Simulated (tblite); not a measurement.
# Run report: C5H6BF3Si, frequency calculation

- system: C5H6BF3Si
- method: GFN2-xTB harmonic vibrations, gas phase (tblite 0.8.0)

It belongs to a series of runs on one base structure; here: H on C replaced by BF2.

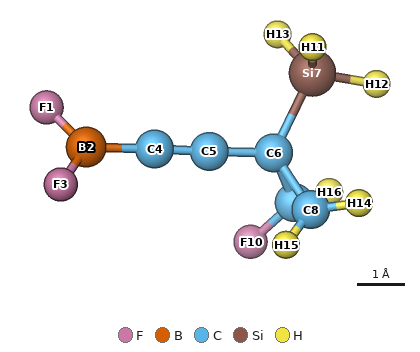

*The structure (ball-and-stick view, seen at a tilt; atoms are numbered from 1 in the order of the input).*

Input file:
```
{"job": {"kind": "ir", "xc": "GFN2-xTB", "basis": "xTB"}, "charge": 0, "multiplicity": 1}
F      4.104762     0.601837     1.416554
B      3.472035    -0.235853     0.614021
F      4.244766    -1.160822     0.073689
C      1.997331    -0.137578     0.332841
C      0.807853    -0.077256     0.120285
C     -0.584070     0.025440    -0.129679
Si    -1.190350     1.788392    -0.507675
C     -1.250593    -1.166728    -0.795775
C     -1.493139    -0.899217     0.644361
F     -0.950282    -1.742576     1.561395
H     -0.583389     2.200358    -1.771172
H     -2.647699     1.701004    -0.638424
H     -0.806897     2.652005     0.604899
H     -2.052836    -0.986777    -1.495097
H     -0.620992    -2.010181    -1.038593
H     -2.454099    -0.543104     0.996960
```

The first line tells a small driver script what to run in tblite; the rest is the geometry in Å.

Command:
```bash
OMP_NUM_THREADS=1 python <driver script> task.json out
```

What the program printed:
```
mode    cm-1     km/mol
  1      12.8      0.09
  2      49.9      0.44
  3      65.5      0.17
  4      79.8      0.06
  5     128.3      0.64
  6     152.7      0.72
  7     169.9      2.49
  8     190.0      1.77
  9     332.7      5.24
 10     345.9     18.97
 11     402.2      2.11
 12     430.4     15.78
 13     444.4      3.48
 14     499.8     15.75
 15     529.7     63.39
 16     537.9     67.66
 17     554.7     48.17
 18     585.2     33.42
 19     740.0     16.85
 20     755.7    152.55
 21     768.6    182.48
 22     786.0    440.12
 23     827.2     20.07
 24     907.7     12.57
 25     921.3     26.35
 26    1009.6     81.67
 27    1039.2     16.66
 28    1069.1     10.61
 29    1127.3     21.64
 30    1162.5    356.48
 31    1246.4    389.81
 32    1249.3    179.44
 33    1335.9    197.83
 34    1382.3    100.84
 35    1443.9     36.15
 36    2256.3    273.28
 37    2294.9    224.91
 38    2300.8    432.51
 39    2311.2    331.77
 40    3033.0     24.32
 41    3087.1     11.58
 42    3105.7     11.42
```

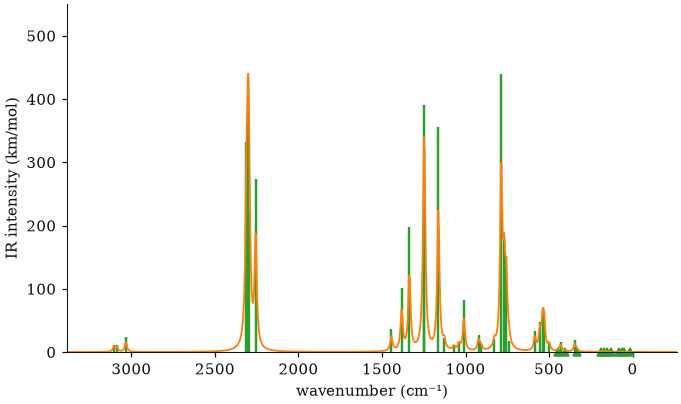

*Harmonic infrared spectrum, unscaled: sticks (degenerate modes added up, dark ones marked on the axis) with a Lorentzian envelope of 16 cm⁻¹ full width, scaled to the tallest stick.*

42 modes from 13 to 3106 cm⁻¹, none imaginary. The strongest line is at 786 cm⁻¹ (440 km/mol).

Key numbers:

```json
{"quantity": "outcome", "value": "converged"}
{"quantity": "total energy", "value": "−842.0135 eV"}
{"quantity": "zero-point energy", "value": "59.5740 kcal/mol"}
{"quantity": "hardware", "value": "1 CPU thread, shared host"}
{"quantity": "wall time", "value": "1.1 s"}
{"quantity": "peak memory", "value": "0.18 GiB"}
```

Hardware used: one thread of Arm Neoverse N1. The machine was shared with other jobs.
